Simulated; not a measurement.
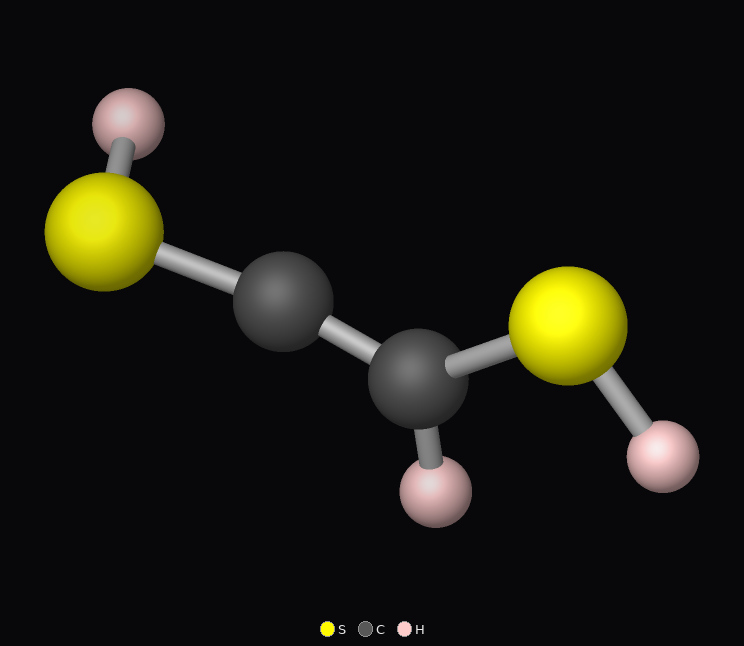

The picture shows the input geometry.

Input:

```yaml
crystal:
  periodic: [false, false, false]
  atoms:
    - {symbol: S, position_ang: [0.815405, -1.945248, 1.289235]}
    - {symbol: C, position_ang: [-0.308386, -0.994031, 0.369838]}
    - {symbol: C, position_ang: [-0.136225, 0.195385, -0.181620]}
    - {symbol: S, position_ang: [-0.072649, 1.736889, -0.604769]}
    - {symbol: H, position_ang: [-1.316326, -1.425750, 0.176698]}
    - {symbol: H, position_ang: [-0.044411, -2.989407, 1.467972]}
    - {symbol: H, position_ang: [0.405850, 1.620137, -1.905555]}
basis:
  gaussian: {orbitals: def2-TZVP}
total_charge: 1
hamiltonian: {xc: pbe0, dispersion: d4}
relax: {f_tol: 0.005, max_steps: 200}
```

It was started with:

```sh
dft run in.yaml --threads 2 --pin off --events-out ev --progress --plain --max-ram 4352MiB
```

Output (its end):

```
mean field -23775.25930880 eV, -873.7246641487 hartree, gradient 2.6e-5 eV, S^2 0.000000; 1 other end points of the search recorded, 0 dependent functions left out
the calculation of the forces begins
reference -23775.25933609 eV, -873.7246651518 hartree; 23, 23 occupied and 131, 131 virtual orbitals, 1034 factors
Total energy: -23775.38020659 eV, -873.7291070607 hartree
Atom 0 at     0.805977    -1.912040     1.261895 Å, force     0.000318    -0.002064     0.002013 eV/Å
Atom 1 at    -0.326179    -0.985530     0.362148 Å, force     0.004879     0.003460    -0.000309 eV/Å
Atom 2 at    -0.149279     0.191033    -0.168423 Å, force    -0.003798     0.004789    -0.000527 eV/Å
Atom 3 at    -0.066829     1.707876    -0.596854 Å, force     0.003653    -0.004320     0.001684 eV/Å
Atom 4 at    -1.314479    -1.415212     0.176980 Å, force    -0.002645    -0.002575    -0.002418 eV/Å
Atom 5 at    -0.021988    -2.955240     1.442199 Å, force    -0.000079     0.000082     0.000676 eV/Å
Atom 6 at     0.416035     1.567087    -1.866146 Å, force    -0.002328     0.000629    -0.001117 eV/Å
Dipole moment:    -0.286653     0.145873    -0.386870 e Å
```

The PBE0-D4/def2-TZVP run behind this (7 atoms in its input) took 34 s of wall time on 2 threads of Arm Neoverse V2. The host was shared, and the program was a development build.
